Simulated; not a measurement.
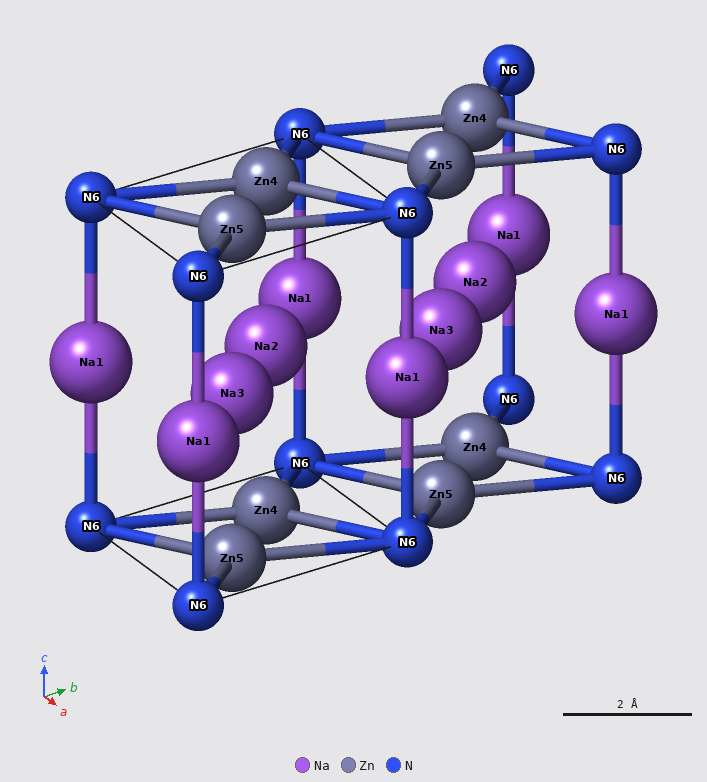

The input geometry (ball-and-stick view of the cell of the calculation, repeated 1 × 2 × 1, seen slightly off an axis; atoms are numbered from 1 in the order of the input).

# Run report: Na3Zn2N, geometry relaxation (part 1 of 2)

System: Na3Zn2N (P6/mmm, 6 atoms in the cell).
Method: DFT, PBE, plane waves, PAW, no spin polarisation.

The structure was made by a generator, so it may or may not be a known phase. Figures and captions count atoms from 1; the log counts them from 0 in places.

Output
```
The last accepted step is kept in [file] (removed where the run ends without a failure and the disk answers)
Engine: dft, aarch64-unknown-linux-gnu
Pseudopotentials: kind: paw
Pseudopotential: Na, paw, valence charge 9, recommended cutoff 420 eV (normal), Na.paw
Pseudopotential: Zn, paw, valence charge 12, recommended cutoff 420 eV (normal), Zn.paw
Pseudopotential: N, paw, valence charge 5, recommended cutoff 420 eV (normal), N.paw
Functional definition: PBE
  parameter kappa = 0.804
  parameter beta = 0.06672455060314922
  exchange = pbe_x(kappa = kappa, mu = beta*pi^2/3)
  correlation = pbe_c(beta = beta)
Crystal: 6 atoms, lattice volume = 118.436 Å³
Basis set: ecut = 420 eV, 2291 PW (Γ), exchange–correlation on 72×72×72 points (8 copies of the dense FFT grid, shifted against one another)
Bands: 34, of which v1, the nominal top of the filled ones, is band 28 counted from 1 (27 counted from 0)
Symmetry: 24 space group operations
Space group: P6/mmm (ITA 191), of the structure as read, at distance tolerance 4.9e-5 Å
k-points: 56 of 600
Non-local potential: Na, projectors of the file, l = 0: 3, l = 1: 2, l = 2: 1
Non-local potential: Zn, projectors of the file, l = 0: 2, l = 1: 2, l = 2: 3, l = 3: 1
Non-local potential: N, projectors of the file, l = 0: 2, l = 1: 2, l = 2: 1
PAW form: soft (Blöchl's): semilocal exchange-correlation on the pseudo side does not see the compensation charge
PAW one-centre angular grid: Na, 110 points (default); XC on 64 Gauss nodes
PAW one-centre angular grid: Zn, 590 points (default); XC on 64 Gauss nodes
PAW one-centre angular grid: N, 110 points (default); XC on 64 Gauss nodes
Initial density: superposition of atomic densities (neutral atoms: chi_scale 0, normalization atom), corrected by the library's trained network
Initial wavefunctions: pseudopotential atomic-orbital guess
Functional: x = pbe(κ = 0.804, μ = 0.2195149727645171), c = pbe(β = 0.06672455060314922)
SCF iter   1: F=—  HF=-11475.798104 eV  |F-HF|=—  |Δ(HF+E_count)|=         —  Δρ=4.14e-3  dr2=4.00e-2  ethr=1.77e-3  ⟨swp⟩=5.8  Hψ=7205  notcnv=0
preconditioner: auto → Kerker (q_TF=auto, 2.408 Å⁻¹)  [metal: Δε(μ)=0.007 eV  Ē_g=8.220 eV  σ=0.100 eV  W_gap=0.04  n_scr=22 (ndim 8)  ℏωp=19.3 eV  f_vac=0.000  D(μ)=3.23/eV (n_scr^D=20)]
SCF iter   2: F=—  HF=-11475.792258 eV  |F-HF|=—  |Δ(HF+E_count)|=   5.85e-3  Δρ=2.31e-3  dr2=1.20e-2  ethr=7.15e-5  ⟨swp⟩=1.0  Hψ=2352  notcnv=0
SCF iter   3: F=—  HF=-11475.791641 eV  |F-HF|=—  |Δ(HF+E_count)|=   6.18e-4  Δρ=1.37e-3  dr2=3.32e-3  ethr=2.15e-5  ⟨swp⟩=2.0  Hψ=2431  notcnv=0
SCF iter   4: F=—  HF=-11475.790595 eV  |F-HF|=—  |Δ(HF+E_count)|=   1.05e-3  Δρ=5.76e-4  dr2=7.87e-4  ethr=5.94e-6  ⟨swp⟩=2.0  Hψ=2538  notcnv=0
SCF iter   5: F=—  HF=-11475.790468 eV  |F-HF|=—  |Δ(HF+E_count)|=   1.27e-4  Δρ=3.88e-4  dr2=1.71e-4  ethr=1.41e-6  ⟨swp⟩=2.0  Hψ=2745  notcnv=0
SCF iter   6: F=—  HF=-11475.790403 eV  |F-HF|=—  |Δ(HF+E_count)|=   6.51e-5  Δρ=2.10e-4  dr2=4.31e-5  ethr=3.06e-7  ⟨swp⟩=3.0  Hψ=3446  notcnv=0
SCF iter   7: F=—  HF=-11475.790525 eV  |F-HF|=—  |Δ(HF+E_count)|=   1.22e-4  Δρ=4.37e-5  dr2=2.86e-6  ethr=7.69e-8  ⟨swp⟩=2.0  Hψ=2801  notcnv=0
SCF iter   8: F=—  HF=-11475.790525 eV  |F-HF|=—  |Δ(HF+E_count)|=   2.53e-7  Δρ=4.46e-5  dr2=1.20e-6  ethr=5.11e-9  ⟨swp⟩=2.0  Hψ=2879  notcnv=0
SCF iter   9: F=—  HF=-11475.790525 eV  |F-HF|=—  |Δ(HF+E_count)|=   3.61e-7  Δρ=1.11e-5  dr2=1.07e-7  ethr=2.15e-9  ⟨swp⟩=2.0  Hψ=2409  notcnv=0
SCF iter  10: F=-11475.790525 eV  HF=-11475.790525 eV  |F-HF|=6.39e-9  |Δ(HF+E_count)|=   4.16e-8  Δρ=2.18e-6  dr2=8.10e-9  ethr=1.79e-10  ⟨swp⟩=7.3  Hψ=7056  notcnv=0
SCF 1 converged in 10 iterations: F = -11475.790525 eV  dr2 = 8.10e-9
  greatest PAW one-centre occupation: 0.999 electrons in one spin orbital (limit 2), on the Na atom at site 2 (counted from 0), in its partial waves of l = 0
relax step   1: F+E_penalty+E_count = -11475.79052460 eV  Δ(F+E_penalty+E_count) = +0.000e0 eV  max|allowed force component| = 1.218e-16 eV/Å  Δτ_max = 0.0000 Å  P = +0.063 GPa  Ω = 118.436 Å³  (10 SCF iters, dr2 threshold 1.00e-7 eV, accepted)
Crystal: 6 atoms, lattice volume = 118.564 Å³
Initial density: handed on by an earlier stage of this run
Initial wavefunctions: those handed on with the density
iter 1 solved again at ethr=5.74e-8 eV; its pass at ethr=3.10e-3 eV (dr2=3.21e-5 eV) is discarded
SCF iter   1: F=—  HF=-11475.790531 eV  |F-HF|=—  |Δ(HF+E_count)|=         —  Δρ=1.09e-4  dr2=3.01e-5  ethr=5.74e-8  ⟨swp⟩=2.0  Hψ=8385  notcnv=0
preconditioner: auto → Kerker (q_TF=auto, 2.408 Å⁻¹)  [metal: Δε(μ)=0.013 eV  Ē_g=8.171 eV  σ=0.100 eV  W_gap=0.07  n_scr=22 (ndim 8)  ℏωp=19.3 eV  f_vac=0.000  D(μ)=3.14/eV (n_scr^D=20)]
SCF iter   2: F=—  HF=-11475.790661 eV  |F-HF|=—  |Δ(HF+E_count)|=   1.30e-4  Δρ=6.55e-5  dr2=1.67e-5  ethr=5.38e-8  ⟨swp⟩=2.0  Hψ=2821  notcnv=0
SCF iter   3: F=—  HF=-11475.790658 eV  |F-HF|=—  |Δ(HF+E_count)|=   3.47e-6  Δρ=2.30e-5  dr2=1.13e-6  ethr=2.97e-8  ⟨swp⟩=2.0  Hψ=2108  notcnv=0
SCF iter   4: F=—  HF=-11475.790658 eV  |F-HF|=—  |Δ(HF+E_count)|=   1.11e-7  Δρ=2.42e-5  dr2=4.89e-7  ethr=2.01e-9  ⟨swp⟩=2.0  Hψ=2730  notcnv=0
iter 5 did not close the SCF: its close was put off for the readings that it lacked (scf_convergence_deferred on its scf_iter line)
SCF iter   5: F=-11475.790658 eV  HF=-11475.790658 eV  |F-HF|=9.12e-9  |Δ(HF+E_count)|=   2.54e-7  Δρ=5.23e-6  dr2=3.25e-8  ethr=8.72e-10  ⟨swp⟩=2.0  Hψ=2700  notcnv=0
SCF iter   6: F=-11475.790658 eV  HF=-11475.790658 eV  |F-HF|=7.89e-10  |Δ(HF+E_count)|=  2.06e-10  Δρ=2.22e-6  dr2=7.95e-9  ethr=5.81e-11  ⟨swp⟩=2.0  Hψ=6159  notcnv=0
SCF 2 converged in 6 iterations: F = -11475.790658 eV  dr2 = 7.95e-9
relax step   2: F+E_penalty+E_count = -11475.79065758 eV  Δ(F+E_penalty+E_count) = -1.330e-4 eV  max|allowed force component| = 1.126e-16 eV/Å  Δτ_max = 0.0000 Å  P = +0.016 GPa  Ω = 118.564 Å³  energy of the carried Pulay correction = -8.333e-5 eV  (6 SCF iters, dr2 threshold 1.38e-7 eV, accepted)
Crystal: 6 atoms, lattice volume = 118.556 Å³
iter 1 solved again at ethr=3.27e-7 eV; its pass at ethr=3.10e-3 eV (dr2=1.83e-4 eV) is discarded
SCF iter   1: F=—  HF=-11475.790656 eV  |F-HF|=—  |Δ(HF+E_count)|=         —  Δρ=2.40e-4  dr2=1.75e-4  ethr=3.27e-7  ⟨swp⟩=2.1  Hψ=8365  notcnv=0
preconditioner: auto → Kerker (q_TF=auto, 2.408 Å⁻¹)  [metal: Δε(μ)=0.016 eV  Ē_g=8.168 eV  σ=0.100 eV  W_gap=0.09  n_scr=22 (ndim 8)  ℏωp=19.3 eV  f_vac=0.000  D(μ)=3.17/eV (n_scr^D=20)]
SCF iter   2: F=—  HF=-11475.790641 eV  |F-HF|=—  |Δ(HF+E_count)|=   1.44e-5  Δρ=1.37e-4  dr2=8.08e-5  ethr=3.12e-7  ⟨swp⟩=1.0  Hψ=1904  notcnv=0
SCF iter   3: F=—  HF=-11475.790761 eV  |F-HF|=—  |Δ(HF+E_count)|=   1.20e-4  Δρ=1.12e-4  dr2=1.86e-5  ethr=1.44e-7  ⟨swp⟩=2.0  Hψ=2734  notcnv=0
SCF iter   4: F=—  HF=-11475.790751 eV  |F-HF|=—  |Δ(HF+E_count)|=   9.80e-6  Δρ=3.89e-5  dr2=3.18e-6  ethr=3.31e-8  ⟨swp⟩=2.0  Hψ=2571  notcnv=0
SCF iter   5: F=—  HF=-11475.790750 eV  |F-HF|=—  |Δ(HF+E_count)|=   8.77e-7  Δρ=1.13e-5  dr2=1.46e-7  ethr=5.69e-9  ⟨swp⟩=2.0  Hψ=2158  notcnv=0
SCF iter   6: F=-11475.790750 eV  HF=-11475.790750 eV  |F-HF|=3.60e-9  |Δ(HF+E_count)|=   2.74e-8  Δρ=3.11e-6  dr2=1.06e-8  ethr=5.38e-11  ⟨swp⟩=4.0  Hψ=6149  notcnv=0
SCF 3 converged in 6 iterations: F = -11475.790750 eV  dr2 = 1.06e-8
relax step   3: F+E_penalty+E_count = -11475.79075022 eV  Δ(F+E_penalty+E_count) = -9.264e-5 eV  max|allowed force component| = 1.384e-16 eV/Å  Δτ_max = 0.0000 Å  P = -0.010 GPa  Ω = 118.556 Å³  energy of the carried Pulay correction = -8.876e-5 eV  (6 SCF iters, dr2 threshold 3.01e-8 eV, accepted)
Initial wavefunctions: pseudopotential atomic-orbital guess (no wavefunctions were taken with the density)
iter 1 solved again at ethr=6.50e-7 eV; its pass at ethr=3.10e-3 eV (dr2=3.64e-4 eV) is discarded
SCF iter   1: F=—  HF=-11475.790009 eV  |F-HF|=—  |Δ(HF+E_count)|=         —  Δρ=2.08e-4  dr2=1.41e-6  ethr=6.50e-7  ⟨swp⟩=2.0  Hψ=11124  notcnv=0
preconditioner: auto → Kerker (q_TF=auto, 2.408 Å⁻¹)  [metal: Δε(μ)=0.014 eV  Ē_g=8.173 eV  σ=0.100 eV  W_gap=0.08  n_scr=22 (ndim 8)  ℏωp=19.3 eV  f_vac=0.000  D(μ)=3.17/eV (n_scr^D=20)]
SCF iter   2: F=—  HF=-11475.790693 eV  |F-HF|=—  |Δ(HF+E_count)|=   6.84e-4  Δρ=1.05e-4  dr2=2.97e-7  ethr=2.52e-9  ⟨swp⟩=2.0  Hψ=3489  notcnv=0
SCF iter   3: F=—  HF=-11475.790834 eV  |F-HF|=—  |Δ(HF+E_count)|=   1.41e-4  Δρ=2.04e-5  dr2=6.46e-8  ethr=5.30e-10  ⟨swp⟩=2.0  Hψ=3117  notcnv=0
SCF iter   4: F=—  HF=-11475.790837 eV  |F-HF|=—  |Δ(HF+E_count)|=   3.84e-6  Δρ=7.10e-6  dr2=9.31e-9  ethr=1.15e-10  ⟨swp⟩=2.0  Hψ=2644  notcnv=0
SCF iter   5: F=—  HF=-11475.790838 eV  |F-HF|=—  |Δ(HF+E_count)|=   5.93e-7  Δρ=1.44e-6  dr2=1.80e-9  ethr=1.66e-11  ⟨swp⟩=2.0  Hψ=2657  notcnv=0
SCF iter   6: F=—  HF=-11475.790838 eV  |F-HF|=—  |Δ(HF+E_count)|=   1.94e-8  Δρ=2.95e-7  dr2=2.36e-10  ethr=3.22e-12  ⟨swp⟩=2.7  Hψ=2864  notcnv=0
SCF iter   7: F=-11475.790838 eV  HF=-11475.790838 eV  |F-HF|=7.28e-12  |Δ(HF+E_count)|=  1.82e-12  Δρ=9.69e-8  dr2=1.28e-11  ethr=1.00e-12  ⟨swp⟩=4.0  Hψ=6066  notcnv=0
SCF 4 converged in 7 iterations: F = -11475.790838 eV  dr2 = 1.28e-11
relax step   4: F+E_penalty+E_count = -11475.79083804 eV  Δ(F+E_penalty+E_count) = -8.781e-5 eV  max|allowed force component| = 1.353e-16 eV/Å  Δτ_max = 0.0000 Å  P = -0.009 GPa  Ω = 118.556 Å³  stress off target by 1.62e-2 GPa  SCF on the basis re-selected at this cell (its energy is not comparable with the rows above)  (7 SCF iters)
```

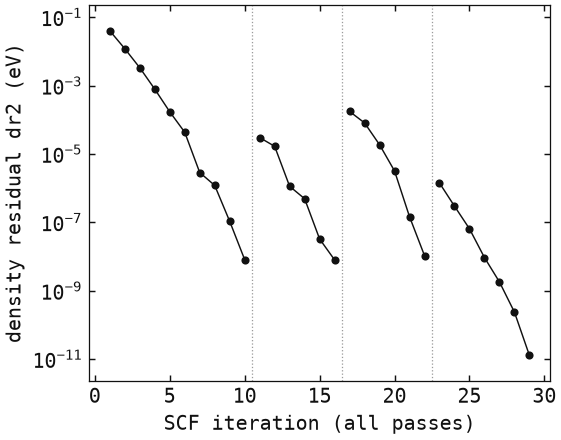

Convergence of the self-consistent field: density residual dr2 against the SCF iteration. The dotted lines part the SCF passes of the relaxation: geometry steps, rejected trials and re-solves on a re-selected basis. The passes take 10, 6, 6 and 7 iterations.

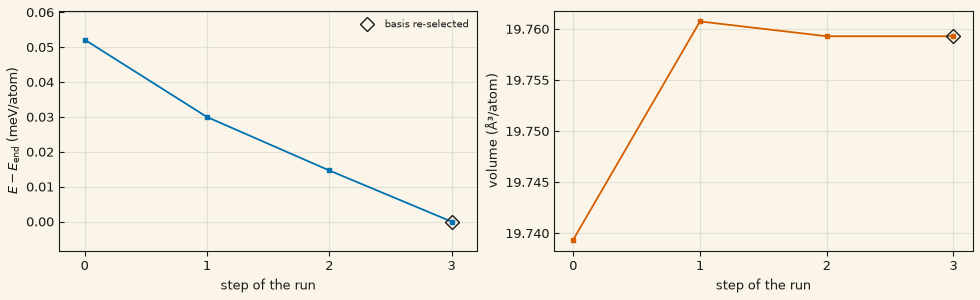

Progress of the relaxation, step by step (the first geometry is step 0 here and step 1 in the log). The atoms keep their places relative to the cell (all moves are under 0.005 Å). Cell: a = b 5.054 → 5.048 Å (−0.1 %), c 5.355 → 5.373 Å (+0.3 %). Volume +0.1 %. Among the contacts that change: Na1–N6 2.677 → 2.686 Å. The space group stays P6/mmm (No. 191). After 2 geometry steps the energy has fallen by next to nothing (0.0 meV per atom). All forces vanish by symmetry, so only the cell relaxes. The pressure goes from 0.06 to −0.01 GPa. A last SCF at the same geometry on a re-selected plane-wave basis shifts the energy by next to nothing (0.0 meV per atom). (Atoms are counted from 1 in the order of the input.)

The run behind this (6 atoms in its input) needed 52 s of wall time on one thread of Arm Neoverse V1, with a peak memory of 0.47 GiB. The command was `dft run input.yaml --threads 1 --pin off --max-ram 2560MiB --backend cpu --events-out ev --progress --plain --runs-dir out`. The host was shared, and the program was a development build.
